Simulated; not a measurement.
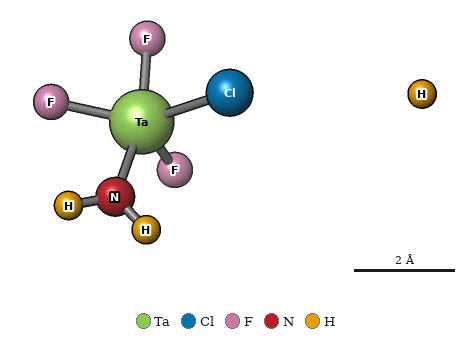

*The input geometry (ball-and-stick view, seen at a tilt). Sticks mark near contacts.*

Bond lengths as drawn: Cl–Ta 2.32 Å, F–Ta 1.85 to 1.90 Å, H–N 1.01 Å and N–Ta 1.98 Å.

**Molecular dynamics, with input and output: TaNH$_{3}$ClF$_{3}$ (part 1 of 3)**

System: TaNH$_{3}$ClF$_{3}$, multiplicity 2.
Method: UHF/def2-SVP.

It belongs to a series of runs on one base structure; here: dynamics from the highest image of the converged band.

Input
```yaml
crystal:
  periodic: [false, false, false]
  atoms:
    - { symbol: Ta, position_ang: [-0.133184, -0.023834, -0.086723] }
    - { symbol: Cl, position_ang: [2.158603, -0.406715, -0.017293] }
    - { symbol: F, position_ang: [-0.268622, -0.38312, 1.773818] }
    - { symbol: "N", position_ang: [-0.193281, -0.137813, -2.058598] }
    - { symbol: H, position_ang: [-0.858586, -0.686583, -2.57529] }
    - { symbol: H, position_ang: [0.465607, 0.281256, -2.693957] }
    - { symbol: F, position_ang: [-0.428921, 1.796835, 0.092351] }
    - { symbol: F, position_ang: [-1.578203, -1.205385, -0.21889] }
    - { symbol: H, position_ang: [6.016588, 0.765359, 0.17458] }
magnetization:
  spin_polarized: true
  initial_magnetization: 1
basis:
  gaussian: { orbitals: def2-SVP }
hamiltonian:
  xc: hf
md:
  timestep: 0.5
  n_steps: 200
  ensemble: nve
  temperature: 100.0
  initial_velocities: maxwell_boltzmann
  seed: 9427
```

Machine: 4 threads of Arm Neoverse V2, 24 GiB of memory available, shared host.

Command:
```bash
dft run input.yaml --threads 4 --pin off --max-ram 5120MiB --backend cpu --events-out ev --progress --plain --runs-dir out
```

Output
```
Engine: dft, aarch64-unknown-linux-gnu
Functional definition: HF
  exchange = exact_x
  correlation = 0
1260 factors; integrals over basis functions are off by at most 2.6e-4 eV
mean field evaluation 1: about -23670.7136 eV, gradient 4.4e1 eV
mean field evaluation 2: about -23670.7189 eV, gradient 4.4e1 eV
mean field evaluation 4: about -23678.3846 eV, gradient 2.6e0 eV
mean field evaluation 8: about -23678.4349 eV, gradient 1.3e-1 eV
mean field evaluation 16: about -23663.1837 eV, gradient 1.1e1 eV
mean field -23678.43511420 eV, -870.1664406271 hartree, gradient 1.8e-5 eV, S^2 0.750000; 0 other end points of the search recorded, 0 dependent functions left out
the calculation of the forces begins
reference -23678.43511420 eV, -870.1664406271 hartree; 34, 33 occupied and 87, 88 virtual orbitals, 1260 factors
md step     0: t =     0.00 fs  T =   100.0 K  F+E_penalty+E_count = -23678.43511420 eV  E_kin = 0.090482 eV  conserved = -23678.34463220 eV  (55 SCF iters)
these checks for a lower state are left out or cut short: starts, cluster_reference, orbital_swaps, neighbouring_geometries, increment
1260 factors; integrals over basis functions are off by at most 2.6e-4 eV
mean field -23678.43443670 eV, -870.1664157293 hartree, gradient 7.3e-6 eV, S^2 0.750000; 0 other end points of the search recorded, 0 dependent functions left out
the calculation of the forces begins
reference -23678.43443670 eV, -870.1664157293 hartree; 34, 33 occupied and 87, 88 virtual orbitals, 1260 factors
md step     1: t =     0.50 fs  T =    99.3 K  F+E_penalty+E_count = -23678.43443670 eV  E_kin = 0.089810 eV  conserved = -23678.34462673 eV  (33 SCF iters)
[... from here on the SCF iterations and repeated set-up lines of each step are left out, up to the last step ...]
md step     2: t =     1.00 fs  T =    97.1 K  F+E_penalty+E_count = -23678.43249509 eV  E_kin = 0.087890 eV  conserved = -23678.34460533 eV  (33 SCF iters)
md step     3: t =     1.50 fs  T =    94.0 K  F+E_penalty+E_count = -23678.42963807 eV  E_kin = 0.085061 eV  conserved = -23678.34457688 eV  (33 SCF iters)
md step     4: t =     2.00 fs  T =    90.4 K  F+E_penalty+E_count = -23678.42632354 eV  E_kin = 0.081772 eV  conserved = -23678.34455184 eV  (33 SCF iters)
md step     5: t =     2.50 fs  T =    86.7 K  F+E_penalty+E_count = -23678.42295409 eV  E_kin = 0.078416 eV  conserved = -23678.34453798 eV  (33 SCF iters)
md step     6: t =     3.00 fs  T =    83.1 K  F+E_penalty+E_count = -23678.41975494 eV  E_kin = 0.075217 eV  conserved = -23678.34453748 eV  (33 SCF iters)
md step     7: t =     3.50 fs  T =    79.8 K  F+E_penalty+E_count = -23678.41673968 eV  E_kin = 0.072193 eV  conserved = -23678.34454636 eV  (34 SCF iters)
md step     8: t =     4.00 fs  T =    76.5 K  F+E_penalty+E_count = -23678.41377369 eV  E_kin = 0.069217 eV  conserved = -23678.34455622 eV  (34 SCF iters)
md step     9: t =     4.50 fs  T =    73.1 K  F+E_penalty+E_count = -23678.41070622 eV  E_kin = 0.066148 eV  conserved = -23678.34455805 eV  (34 SCF iters)
md step    10: t =     5.00 fs  T =    69.6 K  F+E_penalty+E_count = -23678.40751079 eV  E_kin = 0.062964 eV  conserved = -23678.34454684 eV  (34 SCF iters)
md step    11: t =     5.50 fs  T =    66.1 K  F+E_penalty+E_count = -23678.40436177 eV  E_kin = 0.059837 eV  conserved = -23678.34452492 eV  (34 SCF iters)
md step    12: t =     6.00 fs  T =    63.1 K  F+E_penalty+E_count = -23678.40159699 eV  E_kin = 0.057095 eV  conserved = -23678.34450173 eV  (34 SCF iters)
md step    13: t =     6.50 fs  T =    60.9 K  F+E_penalty+E_count = -23678.39957108 eV  E_kin = 0.055082 eV  conserved = -23678.34448941 eV  (34 SCF iters)
md step    14: t =     7.00 fs  T =    59.7 K  F+E_penalty+E_count = -23678.39846926 eV  E_kin = 0.053973 eV  conserved = -23678.34449590 eV  (33 SCF iters)
md step    15: t =     7.50 fs  T =    59.3 K  F+E_penalty+E_count = -23678.39818528 eV  E_kin = 0.053665 eV  conserved = -23678.34452038 eV  (34 SCF iters)
md step    16: t =     8.00 fs  T =    59.4 K  F+E_penalty+E_count = -23678.39833651 eV  E_kin = 0.053784 eV  conserved = -23678.34455298 eV  (34 SCF iters)
md step    17: t =     8.50 fs  T =    59.5 K  F+E_penalty+E_count = -23678.39841453 eV  E_kin = 0.053834 eV  conserved = -23678.34458039 eV  (34 SCF iters)
md step    18: t =     9.00 fs  T =    59.0 K  F+E_penalty+E_count = -23678.39799036 eV  E_kin = 0.053398 eV  conserved = -23678.34459250 eV  (34 SCF iters)
md step    19: t =     9.50 fs  T =    57.8 K  F+E_penalty+E_count = -23678.39687144 eV  E_kin = 0.052285 eV  conserved = -23678.34458683 eV  (34 SCF iters)
md step    20: t =    10.00 fs  T =    55.9 K  F+E_penalty+E_count = -23678.39514223 eV  E_kin = 0.050574 eV  conserved = -23678.34456856 eV  (34 SCF iters)
md step    21: t =    10.50 fs  T =    53.6 K  F+E_penalty+E_count = -23678.39308520 eV  E_kin = 0.048538 eV  conserved = -23678.34454725 eV  (34 SCF iters)
md step    22: t =    11.00 fs  T =    51.4 K  F+E_penalty+E_count = -23678.39103224 eV  E_kin = 0.046500 eV  conserved = -23678.34453227 eV  (35 SCF iters)
md step    23: t =    11.50 fs  T =    49.4 K  F+E_penalty+E_count = -23678.38921798 eV  E_kin = 0.044689 eV  conserved = -23678.34452890 eV  (33 SCF iters)
md step    24: t =    12.00 fs  T =    47.7 K  F+E_penalty+E_count = -23678.38769681 eV  E_kin = 0.043160 eV  conserved = -23678.34453635 eV  (34 SCF iters)
md step    25: t =    12.50 fs  T =    46.2 K  F+E_penalty+E_count = -23678.38635549 eV  E_kin = 0.041807 eV  conserved = -23678.34454828 eV  (34 SCF iters)
md step    26: t =    13.00 fs  T =    44.7 K  F+E_penalty+E_count = -23678.38501373 eV  E_kin = 0.040459 eV  conserved = -23678.34455521 eV  (34 SCF iters)
md step    27: t =    13.50 fs  T =    43.1 K  F+E_penalty+E_count = -23678.38356957 eV  E_kin = 0.039020 eV  conserved = -23678.34454960 eV  (34 SCF iters)
md step    28: t =    14.00 fs  T =    41.5 K  F+E_penalty+E_count = -23678.38211716 eV  E_kin = 0.037588 eV  conserved = -23678.34452953 eV  (33 SCF iters)
md step    29: t =    14.50 fs  T =    40.3 K  F+E_penalty+E_count = -23678.38097233 eV  E_kin = 0.036471 eV  conserved = -23678.34450126 eV  (33 SCF iters)
md step    30: t =    15.00 fs  T =    39.9 K  F+E_penalty+E_count = -23678.38057491 eV  E_kin = 0.036098 eV  conserved = -23678.34447670 eV  (33 SCF iters)
md step    31: t =    15.50 fs  T =    40.7 K  F+E_penalty+E_count = -23678.38130468 eV  E_kin = 0.036837 eV  conserved = -23678.34446758 eV  (33 SCF iters)
md step    32: t =    16.00 fs  T =    42.9 K  F+E_penalty+E_count = -23678.38330155 eV  E_kin = 0.038822 eV  conserved = -23678.34447905 eV  (44 SCF iters)
md step    33: t =    16.50 fs  T =    46.3 K  F+E_penalty+E_count = -23678.38638707 eV  E_kin = 0.041880 eV  conserved = -23678.34450688 eV  (33 SCF iters)
md step    34: t =    17.00 fs  T =    50.4 K  F+E_penalty+E_count = -23678.39012957 eV  E_kin = 0.045590 eV  conserved = -23678.34454005 eV  (34 SCF iters)
md step    35: t =    17.50 fs  T =    54.6 K  F+E_penalty+E_count = -23678.39401393 eV  E_kin = 0.049447 eV  conserved = -23678.34456679 eV  (34 SCF iters)
md step    36: t =    18.00 fs  T =    58.6 K  F+E_penalty+E_count = -23678.39762443 eV  E_kin = 0.053044 eV  conserved = -23678.34458014 eV  (34 SCF iters)
md step    37: t =    18.50 fs  T =    62.1 K  F+E_penalty+E_count = -23678.40075425 eV  E_kin = 0.056174 eV  conserved = -23678.34458028 eV  (34 SCF iters)
md step    38: t =    19.00 fs  T =    65.0 K  F+E_penalty+E_count = -23678.40340431 eV  E_kin = 0.058831 eV  conserved = -23678.34457318 eV  (33 SCF iters)
md step    39: t =    19.50 fs  T =    67.6 K  F+E_penalty+E_count = -23678.40569052 eV  E_kin = 0.061123 eV  conserved = -23678.34456706 eV  (34 SCF iters)
md step    40: t =    20.00 fs  T =    69.8 K  F+E_penalty+E_count = -23678.40771422 eV  E_kin = 0.063146 eV  conserved = -23678.34456856 eV  (33 SCF iters)
md step    41: t =    20.50 fs  T =    71.7 K  F+E_penalty+E_count = -23678.40945683 eV  E_kin = 0.064877 eV  conserved = -23678.34457991 eV  (33 SCF iters)
md step    42: t =    21.00 fs  T =    73.1 K  F+E_penalty+E_count = -23678.41074438 eV  E_kin = 0.066147 eV  conserved = -23678.34459777 eV  (33 SCF iters)
md step    43: t =    21.50 fs  T =    73.7 K  F+E_penalty+E_count = -23678.41129902 eV  E_kin = 0.066685 eV  conserved = -23678.34461450 eV  (34 SCF iters)
md step    44: t =    22.00 fs  T =    73.2 K  F+E_penalty+E_count = -23678.41085920 eV  E_kin = 0.066238 eV  conserved = -23678.34462120 eV  (34 SCF iters)
md step    45: t =    22.50 fs  T =    71.5 K  F+E_penalty+E_count = -23678.40931928 eV  E_kin = 0.064707 eV  conserved = -23678.34461184 eV  (34 SCF iters)
md step    46: t =    23.00 fs  T =    68.8 K  F+E_penalty+E_count = -23678.40682296 eV  E_kin = 0.062236 eV  conserved = -23678.34458679 eV  (34 SCF iters)
md step    47: t =    23.50 fs  T =    65.4 K  F+E_penalty+E_count = -23678.40375694 eV  E_kin = 0.059203 eV  conserved = -23678.34455358 eV  (34 SCF iters)
md step    48: t =    24.00 fs  T =    62.0 K  F+E_penalty+E_count = -23678.40063495 eV  E_kin = 0.056111 eV  conserved = -23678.34452374 eV  (33 SCF iters)
md step    49: t =    24.50 fs  T =    59.0 K  F+E_penalty+E_count = -23678.39792062 eV  E_kin = 0.053413 eV  conserved = -23678.34450717 eV  (32 SCF iters)
md step    50: t =    25.00 fs  T =    56.8 K  F+E_penalty+E_count = -23678.39587528 eV  E_kin = 0.051368 eV  conserved = -23678.34450718 eV  (33 SCF iters)
md step    51: t =    25.50 fs  T =    55.2 K  F+E_penalty+E_count = -23678.39450522 eV  E_kin = 0.049986 eV  conserved = -23678.34451962 eV  (34 SCF iters)
md step    52: t =    26.00 fs  T =    54.3 K  F+E_penalty+E_count = -23678.39362522 eV  E_kin = 0.049090 eV  conserved = -23678.34453562 eV  (34 SCF iters)
md step    53: t =    26.50 fs  T =    53.5 K  F+E_penalty+E_count = -23678.39299311 eV  E_kin = 0.048446 eV  conserved = -23678.34454689 eV  (34 SCF iters)
md step    54: t =    27.00 fs  T =    52.9 K  F+E_penalty+E_count = -23678.39243746 eV  E_kin = 0.047888 eV  conserved = -23678.34454960 eV  (34 SCF iters)
md step    55: t =    27.50 fs  T =    52.4 K  F+E_penalty+E_count = -23678.39191781 eV  E_kin = 0.047372 eV  conserved = -23678.34454557 eV  (34 SCF iters)
md step    56: t =    28.00 fs  T =    51.9 K  F+E_penalty+E_count = -23678.39149862 eV  E_kin = 0.046958 eV  conserved = -23678.34454019 eV  (34 SCF iters)
md step    57: t =    28.50 fs  T =    51.6 K  F+E_penalty+E_count = -23678.39126278 eV  E_kin = 0.046723 eV  conserved = -23678.34453998 eV  (34 SCF iters)
md step    58: t =    29.00 fs  T =    51.6 K  F+E_penalty+E_count = -23678.39121059 eV  E_kin = 0.046662 eV  conserved = -23678.34454891 eV  (33 SCF iters)
md step    59: t =    29.50 fs  T =    51.5 K  F+E_penalty+E_count = -23678.39119582 eV  E_kin = 0.046629 eV  conserved = -23678.34456708 eV  (44 SCF iters)
md step    60: t =    30.00 fs  T =    51.2 K  F+E_penalty+E_count = -23678.39092899 eV  E_kin = 0.046340 eV  conserved = -23678.34458924 eV  (33 SCF iters)
md step    61: t =    30.50 fs  T =    50.2 K  F+E_penalty+E_count = -23678.39005691 eV  E_kin = 0.045450 eV  conserved = -23678.34460735 eV  (34 SCF iters)
md step    62: t =    31.00 fs  T =    48.3 K  F+E_penalty+E_count = -23678.38828890 eV  E_kin = 0.043675 eV  conserved = -23678.34461367 eV  (34 SCF iters)
md step    63: t =    31.50 fs  T =    45.2 K  F+E_penalty+E_count = -23678.38551873 eV  E_kin = 0.040914 eV  conserved = -23678.34460428 eV  (34 SCF iters)
md step    64: t =    32.00 fs  T =    41.2 K  F+E_penalty+E_count = -23678.38188508 eV  E_kin = 0.037304 eV  conserved = -23678.34458151 eV  (34 SCF iters)
md step    65: t =    32.50 fs  T =    36.7 K  F+E_penalty+E_count = -23678.37773567 eV  E_kin = 0.033183 eV  conserved = -23678.34455313 eV  (34 SCF iters)
md step    66: t =    33.00 fs  T =    32.0 K  F+E_penalty+E_count = -23678.37350797 eV  E_kin = 0.028979 eV  conserved = -23678.34452852 eV  (34 SCF iters)
md step    67: t =    33.50 fs  T =    27.7 K  F+E_penalty+E_count = -23678.36958542 eV  E_kin = 0.025072 eV  conserved = -23678.34451384 eV  (34 SCF iters)
md step    68: t =    34.00 fs  T =    24.0 K  F+E_penalty+E_count = -23678.36620149 eV  E_kin = 0.021692 eV  conserved = -23678.34450937 eV  (34 SCF iters)
md step    69: t =    34.50 fs  T =    20.9 K  F+E_penalty+E_count = -23678.36343300 eV  E_kin = 0.018923 eV  conserved = -23678.34451043 eV  (34 SCF iters)
md step    70: t =    35.00 fs  T =    18.5 K  F+E_penalty+E_count = -23678.36126971 eV  E_kin = 0.016759 eV  conserved = -23678.34451095 eV  (34 SCF iters)
md step    71: t =    35.50 fs  T =    16.8 K  F+E_penalty+E_count = -23678.35970681 eV  E_kin = 0.015200 eV  conserved = -23678.34450708 eV  (35 SCF iters)
md step    72: t =    36.00 fs  T =    15.8 K  F+E_penalty+E_count = -23678.35880454 eV  E_kin = 0.014306 eV  conserved = -23678.34449900 eV  (35 SCF iters)
md step    73: t =    36.50 fs  T =    15.7 K  F+E_penalty+E_count = -23678.35868716 eV  E_kin = 0.014197 eV  conserved = -23678.34449028 eV  (35 SCF iters)
md step    74: t =    37.00 fs  T =    16.6 K  F+E_penalty+E_count = -23678.35948795 eV  E_kin = 0.015002 eV  conserved = -23678.34448602 eV  (34 SCF iters)
md step    75: t =    37.50 fs  T =    18.5 K  F+E_penalty+E_count = -23678.36127058 eV  E_kin = 0.016780 eV  conserved = -23678.34449044 eV  (34 SCF iters)
md step    76: t =    38.00 fs  T =    21.5 K  F+E_penalty+E_count = -23678.36396309 eV  E_kin = 0.019458 eV  conserved = -23678.34450503 eV  (34 SCF iters)
md step    77: t =    38.50 fs  T =    25.2 K  F+E_penalty+E_count = -23678.36733489 eV  E_kin = 0.022807 eV  conserved = -23678.34452774 eV  (34 SCF iters)
md step    78: t =    39.00 fs  T =    29.3 K  F+E_penalty+E_count = -23678.37102986 eV  E_kin = 0.026477 eV  conserved = -23678.34455317 eV  (34 SCF iters)
md step    79: t =    39.50 fs  T =    33.2 K  F+E_penalty+E_count = -23678.37464939 eV  E_kin = 0.030075 eV  conserved = -23678.34457478 eV  (34 SCF iters)
md step    80: t =    40.00 fs  T =    36.8 K  F+E_penalty+E_count = -23678.37785423 eV  E_kin = 0.033267 eV  conserved = -23678.34458739 eV  (34 SCF iters)
md step    81: t =    40.50 fs  T =    39.6 K  F+E_penalty+E_count = -23678.38044471 eV  E_kin = 0.035855 eV  conserved = -23678.34458950 eV  (34 SCF iters)
md step    82: t =    41.00 fs  T =    41.8 K  F+E_penalty+E_count = -23678.38238338 eV  E_kin = 0.037799 eV  conserved = -23678.34458392 eV  (34 SCF iters)
md step    83: t =    41.50 fs  T =    43.3 K  F+E_penalty+E_count = -23678.38375230 eV  E_kin = 0.039176 eV  conserved = -23678.34457599 eV  (34 SCF iters)
md step    84: t =    42.00 fs  T =    44.3 K  F+E_penalty+E_count = -23678.38467192 eV  E_kin = 0.040102 eV  conserved = -23678.34457037 eV  (34 SCF iters)
md step    85: t =    42.50 fs  T =    44.9 K  F+E_penalty+E_count = -23678.38522995 eV  E_kin = 0.040661 eV  conserved = -23678.34456853 eV  (44 SCF iters)
md step    86: t =    43.00 fs  T =    45.2 K  F+E_penalty+E_count = -23678.38545886 eV  E_kin = 0.040891 eV  conserved = -23678.34456833 eV  (34 SCF iters)
md step    87: t =    43.50 fs  T =    45.1 K  F+E_penalty+E_count = -23678.38536815 eV  E_kin = 0.040802 eV  conserved = -23678.34456589 eV  (33 SCF iters)
md step    88: t =    44.00 fs  T =    44.7 K  F+E_penalty+E_count = -23678.38500365 eV  E_kin = 0.040445 eV  conserved = -23678.34455821 eV  (34 SCF iters)
md step    89: t =    44.50 fs  T =    44.2 K  F+E_penalty+E_count = -23678.38449403 eV  E_kin = 0.039949 eV  conserved = -23678.34454481 eV  (34 SCF iters)
md step    90: t =    45.00 fs  T =    43.7 K  F+E_penalty+E_count = -23678.38405725 eV  E_kin = 0.039529 eV  conserved = -23678.34452824 eV  (34 SCF iters)
md step    91: t =    45.50 fs  T =    43.6 K  F+E_penalty+E_count = -23678.38396045 eV  E_kin = 0.039448 eV  conserved = -23678.34451294 eV  (34 SCF iters)
md step    92: t =    46.00 fs  T =    44.1 K  F+E_penalty+E_count = -23678.38444915 eV  E_kin = 0.039945 eV  conserved = -23678.34450386 eV  (32 SCF iters)
md step    93: t =    46.50 fs  T =    45.5 K  F+E_penalty+E_count = -23678.38567025 eV  E_kin = 0.041166 eV  conserved = -23678.34450434 eV  (34 SCF iters)
md step    94: t =    47.00 fs  T =    47.6 K  F+E_penalty+E_count = -23678.38761855 eV  E_kin = 0.043104 eV  conserved = -23678.34451495 eV  (34 SCF iters)
md step    95: t =    47.50 fs  T =    50.4 K  F+E_penalty+E_count = -23678.39012736 eV  E_kin = 0.045594 eV  conserved = -23678.34453301 eV  (34 SCF iters)
md step    96: t =    48.00 fs  T =    53.4 K  F+E_penalty+E_count = -23678.39291059 eV  E_kin = 0.048357 eV  conserved = -23678.34455339 eV  (34 SCF iters)
md step    97: t =    48.50 fs  T =    56.4 K  F+E_penalty+E_count = -23678.39564245 eV  E_kin = 0.051072 eV  conserved = -23678.34457061 eV  (34 SCF iters)
md step    98: t =    49.00 fs  T =    59.1 K  F+E_penalty+E_count = -23678.39804237 eV  E_kin = 0.053461 eV  conserved = -23678.34458128 eV  (33 SCF iters)
md step    99: t =    49.50 fs  T =    61.2 K  F+E_penalty+E_count = -23678.39992783 eV  E_kin = 0.055342 eV  conserved = -23678.34458557 eV  (34 SCF iters)
md step   100: t =    50.00 fs  T =    62.6 K  F+E_penalty+E_count = -23678.40121297 eV  E_kin = 0.056626 eV  conserved = -23678.34458673 eV  (34 SCF iters)
md step   101: t =    50.50 fs  T =    63.3 K  F+E_penalty+E_count = -23678.40186139 eV  E_kin = 0.057273 eV  conserved = -23678.34458857 eV  (32 SCF iters)
md step   102: t =    51.00 fs  T =    63.3 K  F+E_penalty+E_count = -23678.40183015 eV  E_kin = 0.057237 eV  conserved = -23678.34459275 eV  (33 SCF iters)
md step   103: t =    51.50 fs  T =    62.4 K  F+E_penalty+E_count = -23678.40104576 eV  E_kin = 0.056448 eV  conserved = -23678.34459759 eV  (33 SCF iters)
md step   104: t =    52.00 fs  T =    60.6 K  F+E_penalty+E_count = -23678.39942981 eV  E_kin = 0.054830 eV  conserved = -23678.34459934 eV  (33 SCF iters)
md step   105: t =    52.50 fs  T =    57.9 K  F+E_penalty+E_count = -23678.39695678 eV  E_kin = 0.052362 eV  conserved = -23678.34459437 eV  (34 SCF iters)
md step   106: t =    53.00 fs  T =    54.3 K  F+E_penalty+E_count = -23678.39370819 eV  E_kin = 0.049127 eV  conserved = -23678.34458146 eV  (34 SCF iters)
md step   107: t =    53.50 fs  T =    50.1 K  F+E_penalty+E_count = -23678.38989117 eV  E_kin = 0.045329 eV  conserved = -23678.34456225 eV  (34 SCF iters)
```

Timing: the run behind this (9 atoms in its input) took 5.2 min on 4 threads of Arm Neoverse V2. The machine was shared with other jobs. The program was a development build.
